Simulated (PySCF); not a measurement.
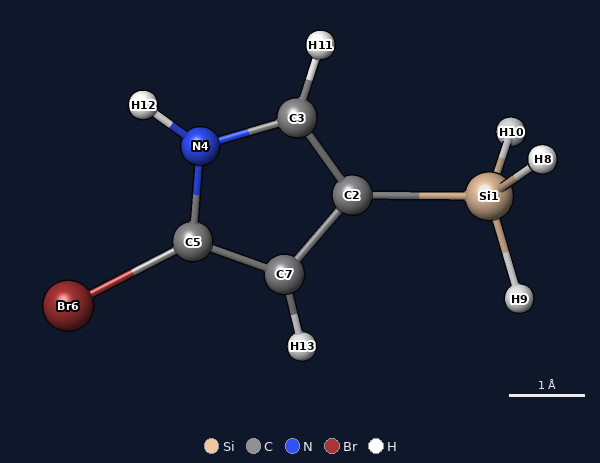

Figure 1. The structure (ball-and-stick view, seen at a tilt; atoms are numbered from 1 in the order of the input). Bond lengths as drawn: Br–C 1.88 Å, C–C 1.36 to 1.42 Å, C–H 1.07 Å, C–N 1.36 Å, C–Si 1.87 Å, H–N 1.01 Å and H–Si 1.46 to 1.47 Å.

NMR shielding calculation of C₄H₆BrNSi

System: C₄H₆BrNSi, SMILES [SiH3]c1c[nH]c(Br)c1.
Method: GIAO PBE0/pcSseg-1 NMR shielding, non-relativistic, gas phase (PySCF 2.14.0).

The geometry comes from this level: GFN2-xTB. Figures and captions count atoms from 1; the log counts them from 0 in places.

### Input
```
{"job": {"xc": "PBE0", "basis": "pcSseg-1", "kind": "nmr", "pop": true}, "charge": 0, "multiplicity": 1}
Si     2.237098    -0.149945    -0.094265
C      0.373207    -0.001079    -0.000507
C     -0.353548     1.079231     0.440501
N     -1.678507     0.798056     0.345312
C     -1.810677    -0.460727    -0.155804
Br    -3.524225    -1.191767    -0.422448
C     -0.572572    -0.986907    -0.382615
H      2.816378     0.261694     1.187393
H      2.576346    -1.544461    -0.378759
H      2.747346     0.716945    -1.161108
H     -0.013439     2.024267     0.814576
H     -2.443909     1.402024     0.598242
H     -0.357767    -1.960581    -0.773561
```

The first line tells a small driver script what to run in PySCF; the rest is the geometry in Å.

Machine: 1 CPU thread, shared host.

Launched with:
```bash
OMP_NUM_THREADS=1 python <driver script> task.json out
```

### Output
```
coarse grid: 54416 points
cycle   1  E = -3073.3800133123  dE = -4.978e-03  |g| = 8.073e-01  |ddm| = 3.674e+00
cycle   2  E = -3073.3017340608  dE =  7.828e-02  |g| = 7.895e-01  |ddm| = 1.150e+00
cycle   3  E = -3073.4134385674  dE = -1.117e-01  |g| = 3.249e-01  |ddm| = 1.013e+00
cycle   4  E = -3073.4392411047  dE = -2.580e-02  |g| = 7.099e-02  |ddm| = 3.196e-01
cycle   5  E = -3073.4400866475  dE = -8.455e-04  |g| = 1.943e-02  |ddm| = 7.560e-02
cycle   6  E = -3073.4401831448  dE = -9.650e-05  |g| = 3.162e-03  |ddm| = 2.253e-02
cycle   7  E = -3073.4401850285  dE = -1.884e-06  |g| = 8.734e-04  |ddm| = 3.461e-03
final grid: 113056 points
cycle   8  E = -3073.4401966726  dE =  8.574e-08  |g| = 1.156e-03  |ddm| = 2.345e-03
cycle   9  E = -3073.4401963407  dE =  3.319e-07  |g| = 1.672e-03  |ddm| = 2.303e-03
cycle  10  E = -3073.4401969311  dE = -5.904e-07  |g| = 2.033e-04  |ddm| = 1.450e-03
cycle  11  E = -3073.4401969403  dE = -9.219e-09  |g| = 2.612e-05  |ddm| = 1.922e-04
cycle  12  E = -3073.4401969404  dE = -1.291e-10  |g| = 8.093e-06  |ddm| = 2.724e-05
```

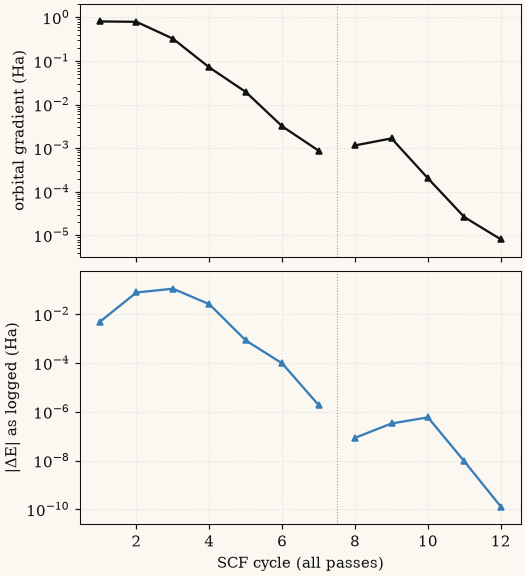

Figure 2. Convergence of the self-consistent field: orbital gradient and size of the energy change against the SCF cycle. The dotted line marks the change from a coarse to the final integration grid. The first 7 cycles use a coarse grid, the final grid takes over at cycle 8, and the field converges after 12 cycles in all.

```
converged SCF energy = -3073.4401969404

GIAO shielding tensors (ppm)
atom      isotropic    diamagn.    paramagn.     s11        s22        s33       span
  0 Si     430.693     880.092    -449.399    401.211    425.224    465.645     64.434
  1 C       75.022     256.400    -181.378      3.080     46.235    175.751    172.671
  2 C       58.006     251.860    -193.854    -20.521     57.318    137.219    157.740
  3 N       78.994     329.211    -250.218    -16.668    107.838    145.811    162.479
  4 C       70.211     251.622    -181.411      0.885    104.341    105.408    104.523
  5 Br    2162.549    3120.018    -957.469   1604.805   1908.356   2974.485   1369.681
  6 C       63.962     249.271    -185.309    -17.824     65.339    144.372    162.196
  7 H       27.183      28.442      -1.259     23.348     25.720     32.479      9.131
  8 H       27.322      28.662      -1.340     23.346     26.613     32.007      8.661
  9 H       27.140      28.319      -1.179     23.626     25.189     32.604      8.978
 10 H       24.848      31.730      -6.882     20.976     26.398     27.171      6.195
 11 H       23.857      31.293      -7.436     17.228     25.548     28.797     11.570
 12 H       25.245      31.728      -6.483     21.239     25.223     29.271      8.032
```

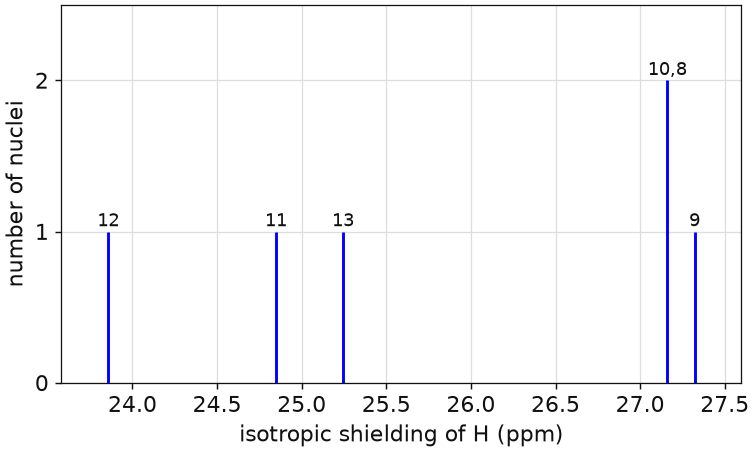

Figure 3. Isotropic shieldings of the hydrogen nuclei in this fixed geometry, labelled by atom number; shielding grows to the right, so chemical shift grows to the left. The least shielded is H12 (23.9 ppm), the most shielded H9 (27.3 ppm).

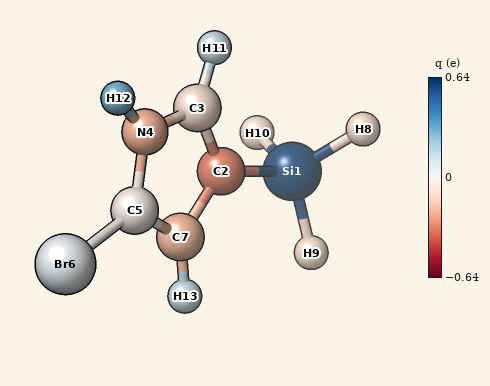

Figure 4. IAO charges, as the colour of each atom (ball-and-stick view, seen at a tilt; atoms are numbered from 1 in the order of the input). By element: Si +0.61, C −0.34 to −0.04, N −0.22, Br +0.03 and H −0.12 to +0.30 e.

### Results in brief

| quantity | value |
| --- | --- |
| outcome | converged |
| total energy | −3073.440197 hartree |
| HOMO | −6.34 eV |
| LUMO | 0.08 eV |
| dipole moment | 2.02 D |
| isotropic shielding, Si | 430.7 ppm |
| isotropic shielding, C | 58.0 to 75.0 ppm |
| isotropic shielding, N | 79.0 ppm |
| isotropic shielding, Br | 2162.5 ppm |
| isotropic shielding, H | 23.9 to 27.3 ppm |
| wall time | 19 s |
| peak memory | 0.78 GiB |

Spin–orbit coupling is left out, which matters for the heavy atoms.

Hardware: one thread of Intel Xeon 6975P-C. The machine was shared with other jobs.
